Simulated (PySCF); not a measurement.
# GaCl4−: NMR shieldings

What do calculations give for the NMR shieldings of GaCl4− (`[Cl][Ga-]([Cl])([Cl])[Cl]`)?

Computed with PySCF 2.14.0 and routines of our own; the level stands in each step. Atoms count from 0.

3 further runs of the same task are left out: 3 for a basis unfit for spin-orbit shieldings.

## 1. The system as given

5 atoms, charge -1, multiplicity 1; geometry from: GFN2-xTB.

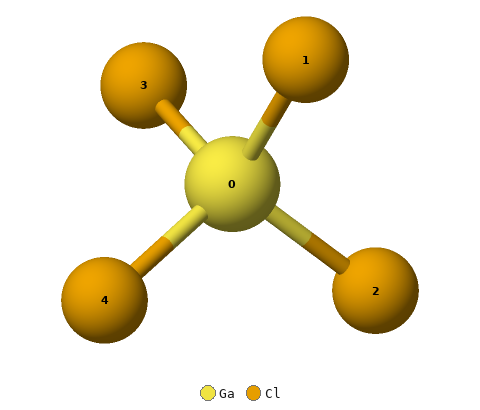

The starting geometry (gallium yellow, chlorine amber); sticks join atoms by distance alone.

## 2. Optimising the geometry at PBE0-D3(BJ)/def2-SVP

The job: settings as JSON, then the geometry in Å.

```
{"job": {"xc": "PBE0", "basis": "def2-SVP", "d3": "d3bj", "grid": 1, "maxiter": 30, "kind": "geom"}, "charge": -1, "multiplicity": 1}
Ga     0.000430    -0.000430    -0.000240
Cl     0.010330    -0.016710     2.171130
Cl     2.044070     0.010770    -0.733200
Cl    -1.031040     1.775940    -0.704760
Cl    -1.023790    -1.769570    -0.732920
```

Run with:

```
$ OMP_NUM_THREADS=1 python heavy_run.py task.json out
```

This one command runs all jobs of the session in turn.

Log:

```text
step   0  E = -3764.31937644  max force = 0.010712
step   1  E = -3764.32060889  max force = 0.002020
step   2  E = -3764.32065391  max force = 0.000254
step   3  E = -3764.32065344  max force = 0.000273
optimisation converged
```

Run time: 13 s. Hardware: 1 thread of AMD EPYC 9R45, shared host; peak memory 0.41 GiB.

Along the way:

```tsv
step	energy from step 0 (eV)	largest force component (eV/Å)
0	0.0000	0.5508
1	-0.0335	0.1039
2	-0.0348	0.0131
3	-0.0347	0.0140
```

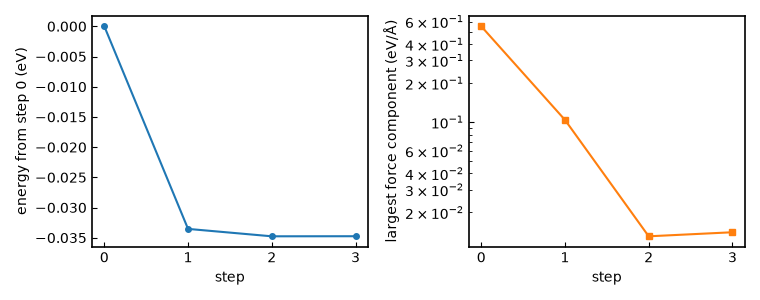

Energy and force, step by step.

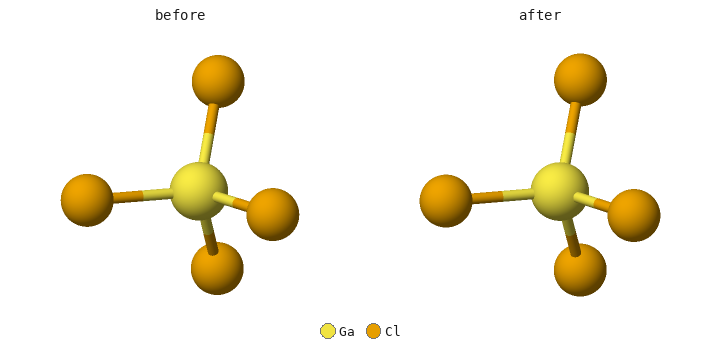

The geometry before (left) and after (right).

Close pairs (by a distance rule), those that changed most:

```tsv
bond	before (Å)	after (Å)	change (Å)
Ga0–Cl3	2.172	2.207	+0.035
Ga0–Cl1	2.171	2.207	+0.035
Ga0–Cl4	2.172	2.206	+0.035
Ga0–Cl2	2.171	2.203	+0.032
```

The end geometry stands in the next job.

```tsv
at the end point	value
point group (found at 0.08 Å tolerance)	Td
rotational constants (GHz, main isotopes)	1.118, 1.115, 1.109
```

## 3. NMR shieldings: PBE/pcSseg-1 Ga:x2c-TZVPall-2c, spin-free

The job: settings as JSON, then the geometry in Å.

```
{"job": {"xc": "PBE", "basis": {"default": "pcSseg-1", "Ga": "x2c-TZVPall-2c"}, "rel": "sf", "kind": "hnmr"}, "charge": -1, "multiplicity": 1}
Ga    -0.004042     0.000438     0.004290
Cl    -0.007901    -0.024129     2.210771
Cl     2.076428     0.009148    -0.720257
Cl    -1.036859     1.809074    -0.725629
Cl    -1.027626    -1.794530    -0.769164
```

With the program's defaults for keys left out, this is: PBE/pcSseg-1 Ga:x2c-TZVPall-2c GIAO NMR shielding, spin-free X2C, Gaussian nuclei, gas phase.

Log:

```text
spin-free SCF
coarse grid: 32680 points
cycle   1  E = -3788.8074503840  dE =  2.195e-01  |g| = 1.020e+00  |ddm| = 2.206e+00
cycle   2  E = -3788.5322602073  dE =  2.752e-01  |g| = 1.836e+00  |ddm| = 1.825e+00
cycle   3  E = -3788.9468034073  dE = -4.145e-01  |g| = 1.576e-01  |ddm| = 1.179e+00
cycle   4  E = -3788.9530660190  dE = -6.263e-03  |g| = 5.410e-02  |ddm| = 2.365e-01
cycle   5  E = -3788.9537374605  dE = -6.714e-04  |g| = 9.064e-03  |ddm| = 5.475e-02
cycle   6  E = -3788.9537554303  dE = -1.797e-05  |g| = 2.554e-03  |ddm| = 1.037e-02
cycle   7  E = -3788.9537565089  dE = -1.079e-06  |g| = 2.395e-04  |ddm| = 2.080e-03
final grid: 60280 points
cycle   8  E = -3788.9538112079  dE = -5.768e-08  |g| = 4.733e-04  |ddm| = 1.167e-03
cycle   9  E = -3788.9538111650  dE =  4.292e-08  |g| = 8.549e-04  |ddm| = 6.209e-04
cycle  10  E = -3788.9538112268  dE = -6.181e-08  |g| = 4.924e-05  |ddm| = 3.965e-04
cycle  11  E = -3788.9538112273  dE = -4.920e-10  |g| = 1.275e-05  |ddm| = 5.535e-05
converged SCF energy = -3788.9538112273
check of the scalar solution
cycle   1  E = -3788.9538112273  dE = -3.789e+03  |FDS-SDF| = 1.275e-05
cycle   2  E = -3788.9538112271  dE =  1.128e-10  |FDS-SDF| = 2.685e-05
converged, E = -3788.9538112271

Field gradients (au) and densities at the nuclei (bohr^-3)
atom        Vxx        Vyy        Vzz        centre      nuclear mean
  0 Ga    -0.0023    -0.0032     0.0054      25197.864      25186.409
  1 Cl    -0.9873    -0.9906     1.9779       2816.812       2816.761
  2 Cl    -0.9828    -0.9849     1.9677       2816.810       2816.758
  3 Cl    -0.9869    -0.9884     1.9753       2816.812       2816.760
  4 Cl    -0.9853    -0.9889     1.9741       2816.811       2816.760
without picture change
  0 Ga                           0.0056                     36140.750

Core orbital energies (eV)
atom   shell        mean    spread
  0 Ga 1s       -10217.149   0.000
  0 Ga 2s        -1258.856   0.000
  0 Ga 3s         -144.636   0.000
  0 Ga 2p        -1095.654   0.000
  0 Ga 3p          -95.432   0.001
  0 Ga 3d          -15.862   0.141
  1 Cl 1s        -2743.998   0.000
  1 Cl 2s         -246.567   0.000
  1 Cl 3s          -15.540   0.000
  1 Cl 2p         -185.638   0.171
  2 Cl 1s        -2743.976   0.000
  2 Cl 2s         -246.547   0.000
  2 Cl 3s          -15.530   0.000
  2 Cl 2p         -185.617   0.170
  3 Cl 1s        -2743.987   0.000
  3 Cl 2s         -246.557   0.000
  3 Cl 3s          -15.530   0.000
  3 Cl 2p         -185.627   0.170
  4 Cl 1s        -2743.986   0.000
  4 Cl 2s         -246.556   0.000
  4 Cl 3s          -15.530   0.000
  4 Cl 2p         -185.626   0.170

Shielding tensors (ppm)
atom      isotropic    diamagn.    paramagn.     s11        s22        s33       span
  0 Ga     1451.26     2649.37    -1198.11    1449.58    1451.11    1453.09       3.51
  1 Cl      852.54     1141.68     -289.14     756.57     757.36    1043.68     287.12
  2 Cl      851.20     1141.72     -290.52     755.56     756.20    1041.85     286.29
  3 Cl      851.88     1141.69     -289.81     755.85     756.42    1043.37     287.52
  4 Cl      851.78     1141.69     -289.91     755.62     756.59    1043.14     287.52
```

It took 8.1 s on 1 thread of AMD EPYC 9R45, shared host; peak memory 0.77 GiB.

## 4. NMR shieldings: PBE/pcSseg-1 Ga:x2c-TZVPall-2c in water, spin-free

The job: settings as JSON, then the geometry in Å.

```
{"job": {"xc": "PBE", "basis": {"default": "pcSseg-1", "Ga": "x2c-TZVPall-2c"}, "rel": "sf", "solvent": "water", "kind": "hnmr"}, "charge": -1, "multiplicity": 1}
Ga    -0.004042     0.000438     0.004290
Cl    -0.007901    -0.024129     2.210771
Cl     2.076428     0.009148    -0.720257
Cl    -1.036859     1.809074    -0.725629
Cl    -1.027626    -1.794530    -0.769164
```

Level: PBE/pcSseg-1 Ga:x2c-TZVPall-2c GIAO NMR shielding, spin-free X2C, Gaussian nuclei, IEF-PCM water.

Log:

```text
spin-free SCF
coarse grid: 32680 points
cycle   1  E = -3788.8782386646  dE =  1.492e-01  |g| = 1.025e+00  |ddm| = 2.204e+00
cycle   2  E = -3788.6139055888  dE =  2.643e-01  |g| = 1.829e+00  |ddm| = 1.842e+00
cycle   3  E = -3789.0236135051  dE = -4.097e-01  |g| = 1.170e-01  |ddm| = 1.150e+00
cycle   4  E = -3789.0268587942  dE = -3.245e-03  |g| = 4.450e-02  |ddm| = 1.832e-01
cycle   5  E = -3789.0271956693  dE = -3.369e-04  |g| = 1.986e-03  |ddm| = 3.495e-02
cycle   6  E = -3789.0271959303  dE = -2.610e-07  |g| = 1.263e-03  |ddm| = 3.531e-03
final grid: 60280 points
cycle   7  E = -3789.0272498245  dE =  6.934e-07  |g| = 2.294e-03  |ddm| = 3.726e-03
cycle   8  E = -3789.0272473670  dE =  2.458e-06  |g| = 4.550e-03  |ddm| = 5.711e-03
cycle   9  E = -3789.0272510110  dE = -3.644e-06  |g| = 4.351e-04  |ddm| = 3.230e-03
cycle  10  E = -3789.0272510487  dE = -3.770e-08  |g| = 1.393e-05  |ddm| = 3.746e-04
cycle  11  E = -3789.0272510487  dE = -3.274e-11  |g| = 3.119e-06  |ddm| = 1.709e-05
converged SCF energy = -3789.0272510487
check of the scalar solution
cycle   1  E = -3789.0272510488  dE = -3.789e+03  |FDS-SDF| = 3.119e-06
cycle   2  E = -3789.0272510487  dE =  2.728e-12  |FDS-SDF| = 4.178e-06
converged, E = -3789.0272510487

Field gradients (au) and densities at the nuclei (bohr^-3)
atom        Vxx        Vyy        Vzz        centre      nuclear mean
  0 Ga    -0.0012    -0.0042     0.0054      25197.908      25186.453
  1 Cl    -0.9743    -0.9777     1.9519       2816.826       2816.775
  2 Cl    -0.9678    -0.9700     1.9377       2816.823       2816.771
  3 Cl    -0.9728    -0.9748     1.9476       2816.825       2816.774
  4 Cl    -0.9713    -0.9749     1.9463       2816.825       2816.773
without picture change
  0 Ga                           0.0056                     36140.814

Core orbital energies (eV)
atom   shell        mean    spread
  0 Ga 1s       -10221.178   0.000
  0 Ga 2s        -1262.887   0.000
  0 Ga 3s         -148.668   0.000
  0 Ga 2p        -1099.686   0.001
  0 Ga 3p          -99.464   0.001
  0 Ga 3d          -19.896   0.139
  1 Cl 1s        -2748.045   0.000
  1 Cl 2s         -250.615   0.000
  1 Cl 3s          -19.591   0.000
  1 Cl 2p         -189.685   0.168
  2 Cl 1s        -2748.031   0.000
  2 Cl 2s         -250.603   0.000
  2 Cl 3s          -19.590   0.000
  2 Cl 2p         -189.673   0.167
  3 Cl 1s        -2748.038   0.000
  3 Cl 2s         -250.608   0.000
  3 Cl 3s          -19.586   0.000
  3 Cl 2p         -189.679   0.167
  4 Cl 1s        -2748.037   0.000
  4 Cl 2s         -250.607   0.000
  4 Cl 3s          -19.586   0.000
  4 Cl 2p         -189.678   0.167

Shielding tensors (ppm)
atom      isotropic    diamagn.    paramagn.     s11        s22        s33       span
  0 Ga     1445.14     2649.75    -1204.61    1443.14    1445.02    1447.27       4.13
  1 Cl      850.39     1141.61     -291.22     754.12     754.95    1042.11     287.99
  2 Cl      849.42     1141.65     -292.23     753.67     754.32    1040.28     286.61
  3 Cl      849.93     1141.62     -291.69     753.71     754.27    1041.82     288.11
  4 Cl      849.85     1141.63     -291.78     753.46     754.49    1041.59     288.13
```

Wall time 8.4 s (1 thread of AMD EPYC 9R45, shared host); peak memory 0.78 GiB.

## 5. NMR shieldings: PBE/pcSseg-1 Ga:x2c-TZVPall-2c in dichloromethane, spin-free

The job: settings as JSON, then the geometry in Å.

```
{"job": {"xc": "PBE", "basis": {"default": "pcSseg-1", "Ga": "x2c-TZVPall-2c"}, "rel": "sf", "solvent": "dichloromethane", "kind": "hnmr"}, "charge": -1, "multiplicity": 1}
Ga    -0.004042     0.000438     0.004290
Cl    -0.007901    -0.024129     2.210771
Cl     2.076428     0.009148    -0.720257
Cl    -1.036859     1.809074    -0.725629
Cl    -1.027626    -1.794530    -0.769164
```

Level: PBE/pcSseg-1 Ga:x2c-TZVPall-2c GIAO NMR shielding, spin-free X2C, Gaussian nuclei, IEF-PCM dichloromethane.

Log:

```text
spin-free SCF
coarse grid: 32680 points
cycle   1  E = -3788.8710523061  dE =  1.563e-01  |g| = 1.024e+00  |ddm| = 2.204e+00
cycle   2  E = -3788.6036168033  dE =  2.674e-01  |g| = 1.832e+00  |ddm| = 1.840e+00
cycle   3  E = -3789.0156680330  dE = -4.121e-01  |g| = 1.220e-01  |ddm| = 1.157e+00
cycle   4  E = -3789.0192420696  dE = -3.574e-03  |g| = 4.570e-02  |ddm| = 1.907e-01
cycle   5  E = -3789.0196271232  dE = -3.851e-04  |g| = 1.779e-03  |ddm| = 3.809e-02
cycle   6  E = -3789.0196277169  dE = -5.937e-07  |g| = 6.689e-04  |ddm| = 2.627e-03
final grid: 60280 points
cycle   7  E = -3789.0196823250  dE = -3.131e-08  |g| = 1.045e-03  |ddm| = 1.478e-03
cycle   8  E = -3789.0196822241  dE =  1.009e-07  |g| = 1.579e-03  |ddm| = 1.241e-03
cycle   9  E = -3789.0196824206  dE = -1.965e-07  |g| = 1.021e-04  |ddm| = 6.876e-04
cycle  10  E = -3789.0196824225  dE = -1.983e-09  |g| = 2.078e-05  |ddm| = 1.027e-04
converged SCF energy = -3789.0196824225
check of the scalar solution
cycle   1  E = -3789.0196824226  dE = -3.789e+03  |FDS-SDF| = 2.078e-05
cycle   2  E = -3789.0196824223  dE =  2.174e-10  |FDS-SDF| = 4.412e-05
converged, E = -3789.0196824223

Field gradients (au) and densities at the nuclei (bohr^-3)
atom        Vxx        Vyy        Vzz        centre      nuclear mean
  0 Ga    -0.0015    -0.0039     0.0054      25197.903      25186.448
  1 Cl    -0.9767    -0.9804     1.9571       2816.824       2816.772
  2 Cl    -0.9707    -0.9730     1.9438       2816.821       2816.769
  3 Cl    -0.9754    -0.9775     1.9529       2816.823       2816.772
  4 Cl    -0.9741    -0.9776     1.9517       2816.823       2816.771
without picture change
  0 Ga                           0.0056                     36140.806

Core orbital energies (eV)
atom   shell        mean    spread
  0 Ga 1s       -10220.769   0.000
  0 Ga 2s        -1262.479   0.000
  0 Ga 3s         -148.260   0.000
  0 Ga 2p        -1099.277   0.000
  0 Ga 3p          -99.055   0.001
  0 Ga 3d          -19.487   0.139
  1 Cl 1s        -2747.634   0.000
  1 Cl 2s         -250.204   0.000
  1 Cl 3s          -19.180   0.000
  1 Cl 2p         -189.274   0.168
  2 Cl 1s        -2747.617   0.000
  2 Cl 2s         -250.189   0.000
  2 Cl 3s          -19.177   0.000
  2 Cl 2p         -189.259   0.168
  3 Cl 1s        -2747.626   0.000
  3 Cl 2s         -250.197   0.000
  3 Cl 3s          -19.173   0.000
  3 Cl 2p         -189.267   0.168
  4 Cl 1s        -2747.625   0.000
  4 Cl 2s         -250.195   0.000
  4 Cl 3s          -19.174   0.000
  4 Cl 2p         -189.266   0.168

Shielding tensors (ppm)
atom      isotropic    diamagn.    paramagn.     s11        s22        s33       span
  0 Ga     1445.88     2649.70    -1203.82    1443.96    1445.76    1447.92       3.97
  1 Cl      850.62     1141.62     -291.00     754.40     755.23    1042.22     287.82
  2 Cl      849.60     1141.66     -292.07     753.86     754.51    1040.42     286.55
  3 Cl      850.17     1141.63     -291.46     753.99     754.56    1041.96     287.97
  4 Cl      850.07     1141.64     -291.56     753.74     754.75    1041.73     287.98
```

It took 8.4 s on 1 thread of AMD EPYC 9R45, shared host; peak memory 0.78 GiB.

## 6. Shieldings side by side

```tsv
run	Ga0	Cl1	Cl3	Cl4	Cl2	time
step 3, PBE/pcSseg-1 Ga:x2c-TZVPall-2c, spin-free	1451.3	852.5	851.9	851.8	851.2	8.1 s
step 4, PBE/pcSseg-1 Ga:x2c-TZVPall-2c in water, spin-free	1445.1	850.4	849.9	849.8	849.4	8.4 s
step 5, PBE/pcSseg-1 Ga:x2c-TZVPall-2c in dichloromethane, spin-free	1445.9	850.6	850.2	850.1	849.6	8.4 s
```

## 7. Outcome

| quantity | value |
| --- | --- |
| rotational constants (main isotopes) | 1.12, 1.11, 1.11 GHz |
| shieldings (step 3, PBE/pcSseg-1 Ga:x2c-TZVPall-2c, spin-free) | Ga0 1451.3, Cl1 852.5, Cl2 851.2, Cl3 851.9, Cl4 851.8 ppm |
| shieldings (step 4, PBE/pcSseg-1 Ga:x2c-TZVPall-2c in water, spin-free) | Ga0 1445.1, Cl1 850.4, Cl2 849.4, Cl3 849.9, Cl4 849.8 ppm |
| shieldings (step 5, PBE/pcSseg-1 Ga:x2c-TZVPall-2c in dichloromethane, spin-free) | Ga0 1445.9, Cl1 850.6, Cl2 849.6, Cl3 850.2, Cl4 850.1 ppm |

In words: Relaxing lowered the energy by 0.035 eV in 3 steps; the close pair that moved most is Ga0–Cl3, from 2.172 to 2.207 Å. No frequency check was run at this level, so the end point may be a saddle. A continuum can't give the shift that close solvent molecules cause at an ion. Ga0 moves most between the runs, by 6 ppm; the labels say what changes from run to run.
